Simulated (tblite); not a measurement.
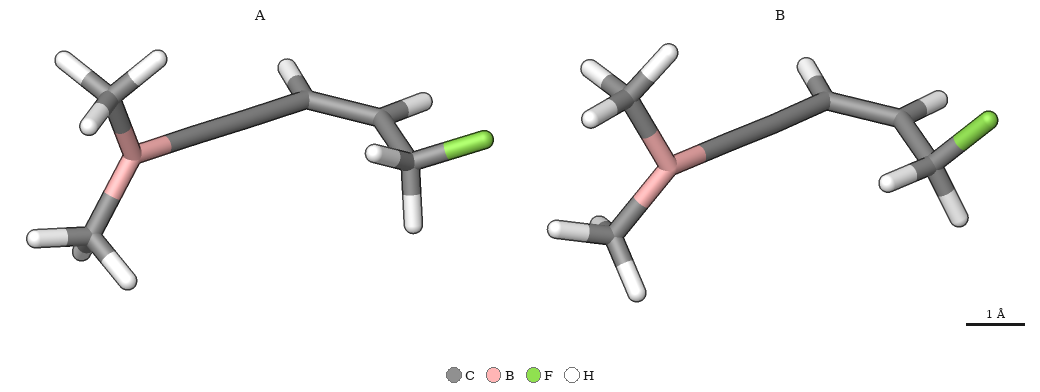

Two geometries of C₇H₁₀BF, drawn at one scale. One is the start of a relaxation, the other its converged end. Style: stick. Shown at a tilt.

Method: GFN2-xTB geometry optimisation, gas phase (tblite 0.8.0). 

Which one is relaxed?

Answer. Structure A is the relaxed one. The largest move after the best rigid fit is that of an H atom, 0.59 Å. By element the largest moves are H 0.59 Å, B 0.50 Å, F 0.48 Å, C 0.34 Å. Some distances before and after: B–C 1.559 → 1.503 Å, C–H 1.132 → 1.091 Å, C–C 1.435 → 1.406 Å, C–H 1.110 → 1.088 Å. Among the angles between lasting bonds that change: B–C–H 104.5° → 112.8°, H–C–H 113.4° → 106.1°, C–B–C 114.5° → 121.4°. Among other motions, groups turn about C–C by about 30°. The energy falls by 65.4 kJ/mol in 108 geometry steps.

Timing: the GFN2-xTB geometry optimisation behind this (19 atoms in its input) took 1.2 s (wall time) on one thread of Arm Neoverse N1, with a peak memory of 0.18 GiB. The host was shared with other jobs.
